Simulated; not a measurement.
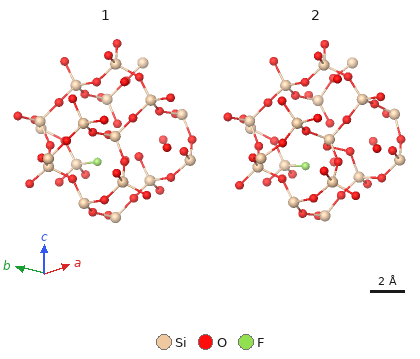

Two geometries of a defect cell of composition Si23O47F (cell charge −1), drawn at one scale. One is the start of a relaxation, the other its converged end. A ball-and-stick model of the atoms within 5.8 Å of the atom that moves most (axes of the cell of the calculation, reduced to other axes (origin shifted)), seen from a free direction. Lengths and directions refer to the drawn axes.

The calculation used DFT, PBEsol, PAW, plane waves. Settings: plane-wave cutoff 420 eV; k-point mesh 1 × 1 × 1; mesh shifted by (0.25, 0.25, 0.25); no spin polarisation; atoms relaxed in a fixed cell; force threshold 0.03 eV/Å; at most 80 steps.

> Which of the two is the end point?

Structure 2 is the relaxed one. Over 18 geometry steps the energy falls by 3.331 eV per cell of the calculation. The largest force component goes from 3.3 to 0.014 eV/Å. The largest move is that of an O atom, 0.92 Å along [1 −2 −3]. Largest moves by element: O 0.92 Å, Si 0.41 Å, F 0.33 Å. The lattice vectors keep their values. Among the contacts that change: O–O 2.663 → 1.470 Å, O–Si 1.632 → 1.543 Å, O–Si 1.596 → 1.675 Å, O–Si 1.688 → 1.616 Å. New bonds form: O–O (2.66 → 1.47 Å). Among the angles between lasting bonds that change: Si–O–Si 144.7° → 126.5°, Si–O–Si 139.8° → 151.6°, Si–O–Si 146.2° → 135.5°. The run may lie on a higher electronic state than the lowest, so the end point isn't shown to be the ground-state structure.

Limits of the set-up: the cell is charged, on a uniform background, and energies carry no finite-size correction.

Timing: the PBEsol relaxation behind this (71 atoms in its input) took 29 s (wall time) on one NVIDIA GB300 GPU, with 8 threads of Arm Neoverse V2. The command was `dft run in.yaml --threads 8 --pin off --max-ram 76000MiB --runs-dir r --events-out ev --progress --plain --backend cuda --devices 0,`. The host was shared with other jobs. The program was a development build.
